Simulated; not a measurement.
```sh
dft run in.yaml --threads 2 --pin off --events-out ev --progress --plain --max-ram 4352MiB
```

```yaml
crystal:
  periodic: [false, false, false]
  atoms:
    - {symbol: B, position_ang: [-0.671080, 0.315373, -0.662018]}
    - {symbol: C, position_ang: [0.467305, 0.711317, 0.250319]}
    - {symbol: Al, position_ang: [0.814573, -1.130045, 0.970022]}
    - {symbol: H, position_ang: [-0.454663, -0.065335, -1.779897]}
    - {symbol: H, position_ang: [-1.798658, 0.277283, -0.251517]}
    - {symbol: H, position_ang: [0.256792, 1.294577, 1.151294]}
    - {symbol: H, position_ang: [1.430544, 0.995389, -0.182853]}
    - {symbol: H, position_ang: [-0.044793, -2.398558, 0.504629]}
basis:
  gaussian: {orbitals: def2-TZVPP}
magnetization: {spin_polarized: true, initial_magnetization: 1}
hamiltonian: {xc: {name: B3LYP}, dispersion: d4}
```

Work out the structure from the coordinates.

It has 8 atoms: 1 carbon, 5 hydrogen, 1 aluminium and 1 boron (CH5AlB). SMILES: `B[CH2][AlH]`. Among its groups: B–H bond. This geometry has Cs symmetry. It is an open-shell species. Coordination: 1 B trigonal planar; 1 C tetrahedral; 1 Al bent.

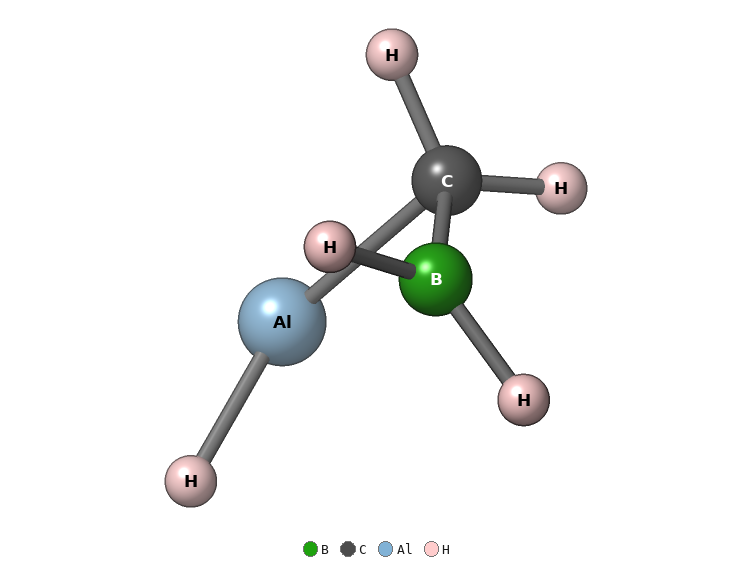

Time and hardware: a run of the B3LYP-D4/def2-TZVPP calculation behind this (8 atoms in its input) took 6.5 s of wall time on 2 threads of Arm Neoverse N1. The host was shared, and the program was a development build.
